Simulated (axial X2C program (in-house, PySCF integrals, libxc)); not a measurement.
## Run report: AtN⁻, relativistic diatomic calculation

System: AtN⁻, single determinant with Ω = 3/2.
Method: HF, two-component X2C with atomic mean-field Coulomb and Gaunt terms, At dyall-acv3z, N dyall-av3z (cores contracted) (axial X2C program (in-house, PySCF integrals, libxc)).

## Summary

- outcome: converged
- hardware: 1 thread of Arm Neoverse V1, 24 GiB of memory available, shared host
- wall time: 9.6 s
- peak memory: 0.89 GiB

## Remarks

Hartree–Fock lacks correlation, so it usually binds too weakly. Caveats: 5 of the 10 points asked for were kept.

## The input
```
{"zs": [85, 7], "q": -1, "bas": ["dyall-acv3z", "dyall-av3z"], "levels": ["PBE0", "HF", "PBE"], "cc": true, "r0": 2.18, "thr": -1.0, "nmax": 90, "npts": 10, "nst": 2, "ntry": 6}
```

The line is the task of a batch: nuclear charges, charge, bases, the levels to run, a first guess of the distance and further settings. This report covers HF with spin-orbit coupling. The log is that of the reference distance 2.972 Å.

The run was one of a batch that the task file lists, launched with:
```bash
python <driver script> task.json out
```

## Output
```
two-component X2C + atomic mean field  HF
basis functions 221  fitting functions 1197  grid points 5084
iter        total energy     max residual
   1     -22932.846056049     1.16e+00
   2     -22932.887165762     1.41e-02
   3     -22932.891453336     9.06e-02
   4     -22932.892565684     3.45e-02
   5     -22932.892826980     4.09e-03
   6     -22932.892890351     7.96e-03
   7     -22932.892901234     1.83e-03
   8     -22932.892903346     7.21e-04
   9     -22932.892903746     6.14e-04
  10     -22932.892903896     9.28e-05
  11     -22932.892903936     1.07e-04
  12     -22932.892903948     7.35e-05
  13     -22932.892903954     1.18e-05
  14     -22932.892903958     3.41e-05
  15     -22932.892903960     3.01e-05
  16     -22932.892903961     8.52e-06
  17     -22932.892903962     4.54e-06
  18     -22932.892903962     5.71e-06
  19     -22932.892903962     2.01e-06
converged
one-electron -31515.22106762  Coulomb 8921.05295474  exact exchange -421.69379547  xc functional 0.00000000  nuclear repulsion 105.94227473  atomic mean-field constant -22.97327035
correlated 13  virtual 263  natural virtual 90  E(MP2) -0.242427317  MP2 remainder -0.014991350
iter   CCSD correlation   residual
   1     -0.249068452   9.67e-02
   2     -0.255677811   3.57e-02
   3     -0.256510647   1.60e-02
   4     -0.256789850   9.58e-03
   5     -0.256954964   4.58e-03
   6     -0.256978299   1.67e-03
   7     -0.256974619   5.91e-04
   8     -0.256976515   2.79e-04
   9     -0.256975081   1.39e-04
  10     -0.256975535   7.32e-05
  11     -0.256975341   3.73e-05
  12     -0.256975360   2.07e-05
  13     -0.256975319   1.19e-05
  14     -0.256975306   6.72e-06
(T) -0.008496342022402589  T1 0.0245  D1 0.0758  max T2 0.054
```

## The points of the curve

```
R (Å)    E (hartree)  dipole (D; origin at the first atom, positive when the second is positive)  highest filled (eV)  lowest empty (eV)
2.794  −22932.886111                                                                       −0.66                −2.09               4.15
2.883  −22932.889869                                                                       −0.57                −2.15               4.12
2.972  −22932.892904                                                                       −0.50                −2.20               4.10
3.076  −22932.895697                                                                       −0.44                −2.25               4.08
3.180  −22932.897852                                                                       −0.40                −2.28               4.06
```

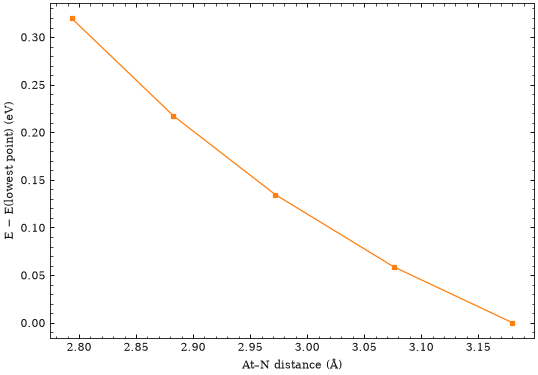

**Figure 1.** Energy at 5 bond lengths, for one set of occupations held fixed; the line joins the points. The lowest point is at 3.18 Å, the end of the range, so no minimum is bracketed. The whole curve lies above At⁻ + N, so the molecule isn't bound against them at this level.

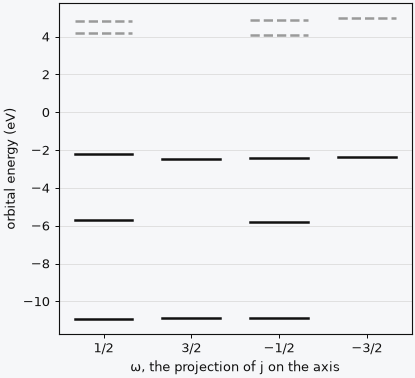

**Figure 2.** Orbital energies near the frontier at 2.97 Å, filled (solid) and empty (dashed). The highest filled spinor (1/2; 91 % At p, 4 % N p) lies at −2.20 eV, the lowest empty one (−1/2; 50 % N p, 32 % At p) at 4.10 eV.
